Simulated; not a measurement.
# Calculations on BSiH6F

## 1. Relaxation

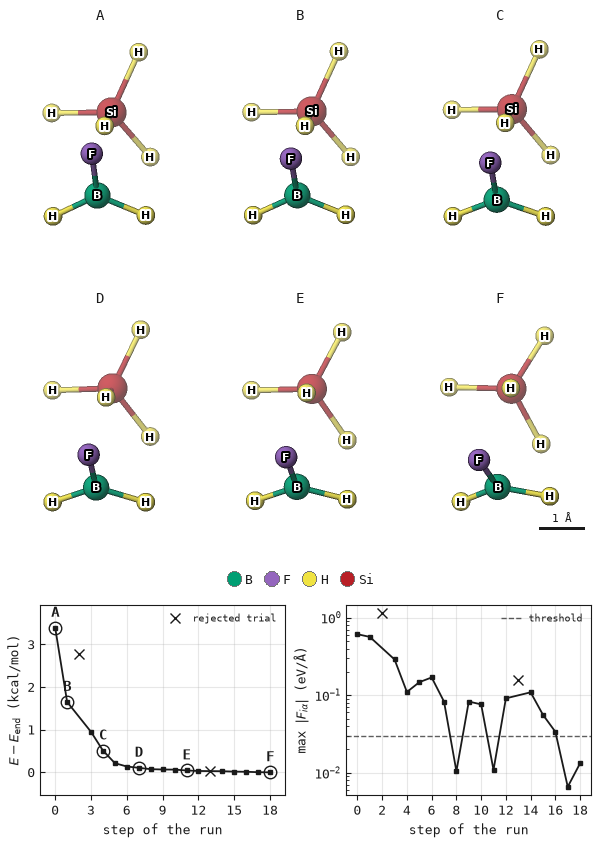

Frames of a relaxation of BSiH$_{6}$F, marked on the history of the run. The picture is a ball-and-stick view, seen from a free direction.

The run was meant to prepare an end point of a later path (reaction) calculation, from a guessed geometry; whether the relaxed structure still is that end point isn't judged here.

Theory: RKS B3LYP-D4/def2-TZVP.

Input file:
```yaml
crystal:
  periodic: [false, false, false]
  atoms:
    - { symbol: B, position_ang: [-0.011699, 0.406724, 0.026273] }
    - { symbol: F, position_ang: [0.008856, 1.02184, 1.198778] }
    - { symbol: H, position_ang: [1.024354, 0.251144, -0.547426] }
    - { symbol: H, position_ang: [-1.066672, 0.171984, -0.478145] }
    - { symbol: Si, position_ang: [0.106047, -2.578052, 1.040901] }
    - { symbol: H, position_ang: [-0.692185, -3.029524, -0.120395] }
    - { symbol: H, position_ang: [1.518616, -2.966811, 0.857969] }
    - { symbol: H, position_ang: [-0.44129, -3.146983, 2.295824] }
    - { symbol: H, position_ang: [0.038272, -1.114723, 1.183622] }
basis:
  gaussian: { orbitals: def2-TZVP }
hamiltonian:
  xc: b3lyp
  dispersion: d4
relax:
  f_tol: 0.03
  max_steps: 50
output:
  orbitals: {}
```

Run as
```bash
dft run input.yaml --threads 4 --pin off --max-ram 5120MiB --backend cpu --events-out ev --progress --plain --runs-dir out
```

Q: What happens along the run?

A: The energy falls by 3.39 kcal/mol in 16 accepted moves (18 points after the start). Largest force component: 0.61 eV/Å at the start, 0.013 eV/Å at the end. The line search rejected the trial steps at points 2, 13 of the run, counted from 0. The forces were under the threshold at step 8 (counted from 0), but the run went on from there. F2 moves most after the best rigid fit: 0.69 Å. Largest moves by element: F 0.69 Å, H 0.54 Å, B 0.26 Å, Si 0.19 Å. Some distances before and after: Si5–H9 1.472 → 1.484 Å. Bond angles that change, for instance: H8–Si5–H9 106.4° → 108.8°. From step 0 to 1: F2 moves most (0.20 Å), energy −1.74 kcal/mol. From step 1 to 4: B1 moves most (0.15 Å), energy −1.14 kcal/mol. From step 4 to 7: F2 moves most (0.27 Å), energy −0.40 kcal/mol. From step 7 to 11: H6 moves most (0.15 Å), energy −0.06 kcal/mol. From step 11 to 18: H3 moves most (0.21 Å), energy −0.04 kcal/mol.

```json
{"step": "0", "E − E(0), kcal/mol": "0.00", "largest force component, eV/Å": "0.6114", "note": ""}
{"step": "1", "E − E(0), kcal/mol": "-1.74", "largest force component, eV/Å": "0.5645", "note": ""}
{"step": "2", "E − E(0), kcal/mol": "-0.61", "largest force component, eV/Å": "1.1329", "note": "rejected"}
{"step": "3", "E − E(0), kcal/mol": "-2.44", "largest force component, eV/Å": "0.2890", "note": ""}
{"step": "4", "E − E(0), kcal/mol": "-2.88", "largest force component, eV/Å": "0.1100", "note": ""}
{"step": "5", "E − E(0), kcal/mol": "-3.17", "largest force component, eV/Å": "0.1471", "note": ""}
{"step": "6", "E − E(0), kcal/mol": "-3.25", "largest force component, eV/Å": "0.1695", "note": ""}
{"step": "7", "E − E(0), kcal/mol": "-3.28", "largest force component, eV/Å": "0.0827", "note": ""}
{"step": "8", "E − E(0), kcal/mol": "-3.31", "largest force component, eV/Å": "0.0105", "note": ""}
{"step": "9", "E − E(0), kcal/mol": "-3.32", "largest force component, eV/Å": "0.0829", "note": ""}
{"step": "10", "E − E(0), kcal/mol": "-3.33", "largest force component, eV/Å": "0.0762", "note": ""}
{"step": "11", "E − E(0), kcal/mol": "-3.35", "largest force component, eV/Å": "0.0109", "note": ""}
{"step": "12", "E − E(0), kcal/mol": "-3.36", "largest force component, eV/Å": "0.0911", "note": ""}
{"step": "13", "E − E(0), kcal/mol": "-3.35", "largest force component, eV/Å": "0.1581", "note": "rejected"}
{"step": "14", "E − E(0), kcal/mol": "-3.36", "largest force component, eV/Å": "0.1090", "note": ""}
{"step": "15", "E − E(0), kcal/mol": "-3.37", "largest force component, eV/Å": "0.0558", "note": ""}
{"step": "16", "E − E(0), kcal/mol": "-3.38", "largest force component, eV/Å": "0.0338", "note": ""}
{"step": "17", "E − E(0), kcal/mol": "-3.39", "largest force component, eV/Å": "0.0066", "note": ""}
{"step": "18", "E − E(0), kcal/mol": "-3.39", "largest force component, eV/Å": "0.0133", "note": ""}
```

## 2. Relaxation

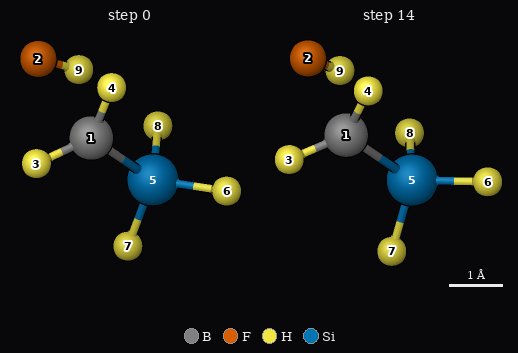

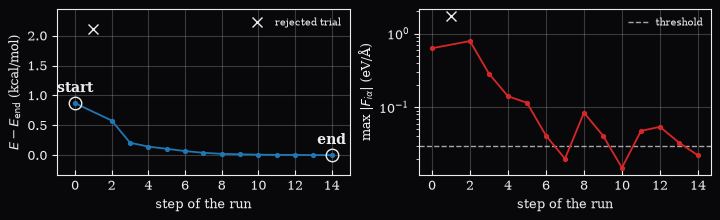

First and last geometry of a relaxation of BSiH6F, with the history of the run. Style: ball-and-stick. Shown from a free direction.

The run was meant to prepare an end point of a later path (reaction) calculation, from a guessed geometry; whether the relaxed structure still is that end point isn't judged here.

Computed with RKS B3LYP-D4/def2-TZVP.

Input file:
```yaml
crystal:
  periodic: [false, false, false]
  atoms:
    - { symbol: B, position_ang: [0.053292, -0.449679, -0.282506] }
    - { symbol: F, position_ang: [0.058637, 0.395887, 2.089572] }
    - { symbol: H, position_ang: [1.013112, 0.168071, -0.610513] }
    - { symbol: H, position_ang: [-1.018126, 0.038862, -0.467505] }
    - { symbol: Si, position_ang: [0.159448, -2.292356, 0.410534] }
    - { symbol: H, position_ang: [-0.722878, -3.237106, -0.321636] }
    - { symbol: H, position_ang: [1.510353, -2.894705, 0.507975] }
    - { symbol: H, position_ang: [-0.375161, -2.243649, 1.820418] }
    - { symbol: H, position_ang: [-0.194377, -0.469724, 2.31106] }
basis:
  gaussian: { orbitals: def2-TZVP }
hamiltonian:
  xc: b3lyp
  dispersion: d4
relax:
  f_tol: 0.03
  max_steps: 50
```

Run as
```bash
dft run input.yaml --threads 4 --pin off --max-ram 5120MiB --backend cpu --events-out ev --progress --plain --runs-dir out
```

> Read the history and describe the run.

It converged. F2 moves most after the best rigid fit: 0.31 Å. Largest moves by element: F 0.31 Å, H 0.24 Å, B 0.11 Å, Si 0.03 Å. Among the contacts that change: B1–F2 2.518 → 2.185 Å, B1–Si5 1.972 → 2.023 Å, F2–H9 0.929 → 0.938 Å. Bond angles that change, for instance: B1–Si5–H6 112.9° → 114.9°. Over 13 accepted moves (14 points after the start) the energy falls by 0.87 kcal/mol. Largest force component: 0.63 eV/Å at the start, 0.022 eV/Å at the end. The line search rejected the trial step at point 1 of the run, counted from 0. The forces were under the threshold at step 7 (counted from 0), but the run went on from there. Cost: 18 s on 4 threads of Arm Neoverse V1, on a shared host, peak memory 0.23 GiB.

## 3. Path

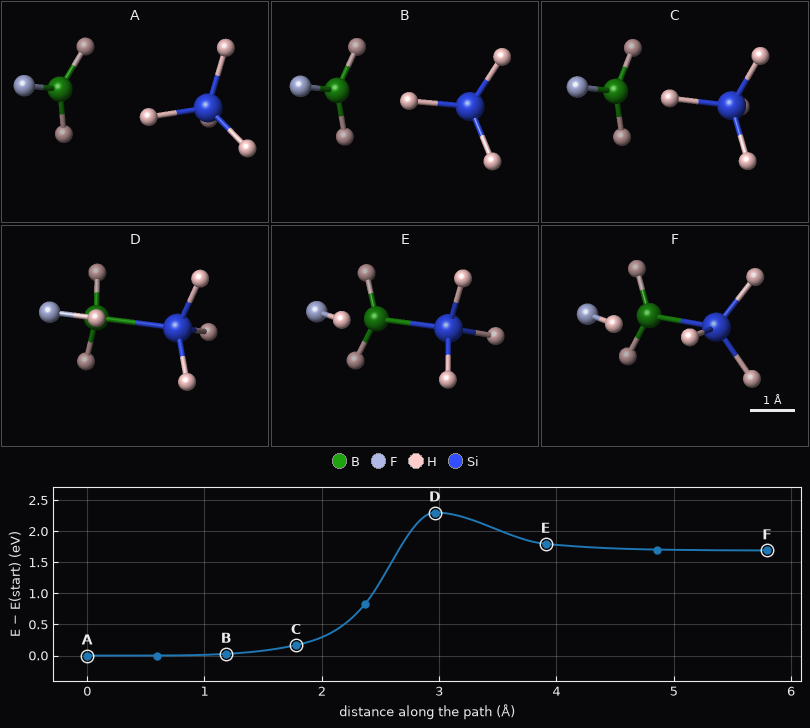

A search for the minimum-energy path of BSiH6F, made up at the start of BH$_{2}$F and SiH$_{4}$ by the nudged elastic band. Images are numbered from 0 (start) to 8 (end). Frames A to F are images 0, 2, 3, 5, 6, 8. The picture is a ball-and-stick view, seen at a tilt.

Computed with RKS B3LYP-D4/def2-TZVP. Settings: 7 movable images; climbing image; force threshold 0.05 eV/Å; iteration limit 60; starting path through a guess of the saddle point.

**What happens along the path, and what is the barrier?**

Forward barrier 2.30 eV, backward barrier 0.61 eV, with image 5 at the top; the reaction energy is +1.69 eV. Breaking: B–F (1.32 → 2.18 Å), H–Si (1.48 → 2.60 Å). Forming: B–Si (3.59 → 2.02 Å), F–H (3.01 → 0.94 Å). The band converged in 23 iterations, with a climbing image at the top. At the top, the vibrational analysis gives one imaginary mode (1108i cm⁻¹), as a transition state must have.

Limits of the set-up: the start holds two separate molecules, 2.6 Å apart at their closest, whose relative position is a soft coordinate.

The run took 3 min on 4 threads of Arm Neoverse V1, on a shared host, peak memory 0.25 GiB.
